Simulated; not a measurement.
The lawrencium ion Lr⁺; electrons: [Rn] 5f12 6d3 7s1. Computed with the in-house radial solver: scalar-relativistic Kohn-Sham, PBE, spin-unpolarised, spherical densities, point nucleus.

```
Z 103
configuration [Rn] 5f12 6d3 7s1
relativity scalar-relativistic
functional pbe,pbe
spin unpolarised
nucleus point
c 137.035999084
```

Launched within a batch that task.json describes:
```bash
python run_ks.py task.json out
```

Wanted: the reduced density gradient s and the kinetic indicator α = (τ − τW)/τunif, the ingredients of GGAs and meta-GGAs.

s starts near 1.43 at the inner end, has maxima between the shells at r = 0.0096 bohr (0.77), 0.047 bohr (0.47), 0.14 bohr (0.43) and 0.36 bohr (0.54), and grows in the tail, to 2.1 at 4.1 bohr. α peaks at r = 0.016 bohr (1.4), 0.064 bohr (1.4), 0.16 bohr (1.4), 0.42 bohr (1.6) and 1.1 bohr (1.1), where shells overlap, and is small where one s orbital dominates. In the tail α rises again, to 2.4 at the end, as it does where the highest occupied level has l > 0.

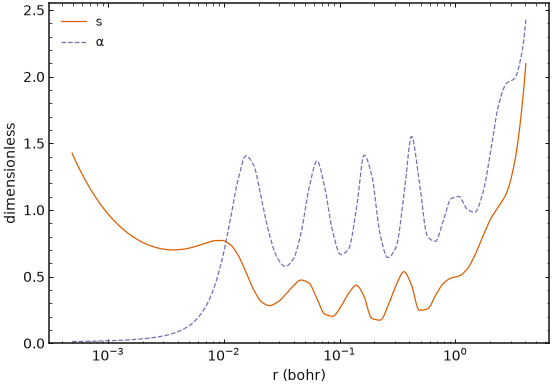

Cost: the run behind this took 0.32 s of wall time on one thread of Intel Xeon Platinum 8259CL. The host was shared, so the time is rough.
